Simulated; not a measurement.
# How the atoms of Ta₂C vibrate

A single layer of Ta₂C with a hexagonal cell, 2.4 Å from its lowest to its highest nuclei. The arrows show how the atoms move in two of the vibrations at the zone centre; half a period later all arrows turn round. Modes computed with LDA by linear response (a plane-wave cutoff of 420 eV and 18 × 18 × 1 k-points).

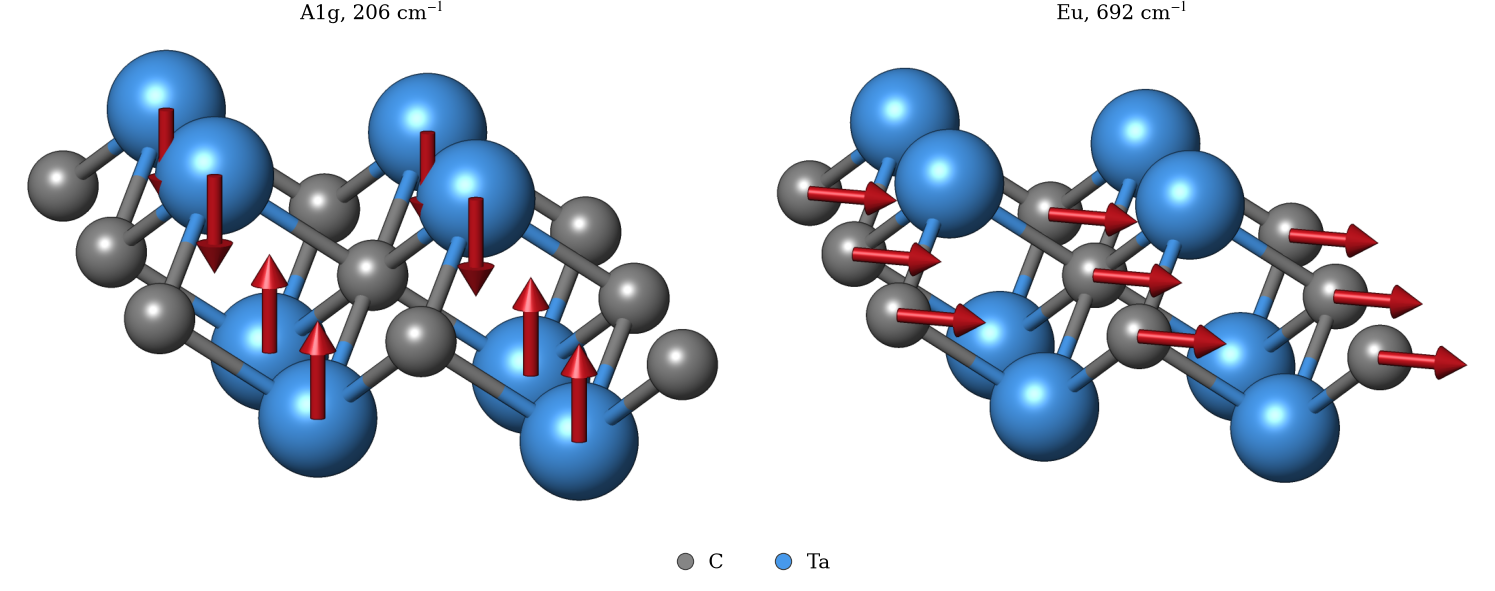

The A1g mode at 206 cm⁻¹: the C atom stays at rest and the Ta atoms move. The Eu mode at 692 cm⁻¹ is twofold, so the motion can also point elsewhere; in it C has 97 % of the kinetic energy.

Run time: 40 s on 8 threads of Arm Neoverse V2, shared host (DFPT phonons, LDA, Ta2C, 3 atoms, k-mesh 18×18×1, cutoff 420 eV).
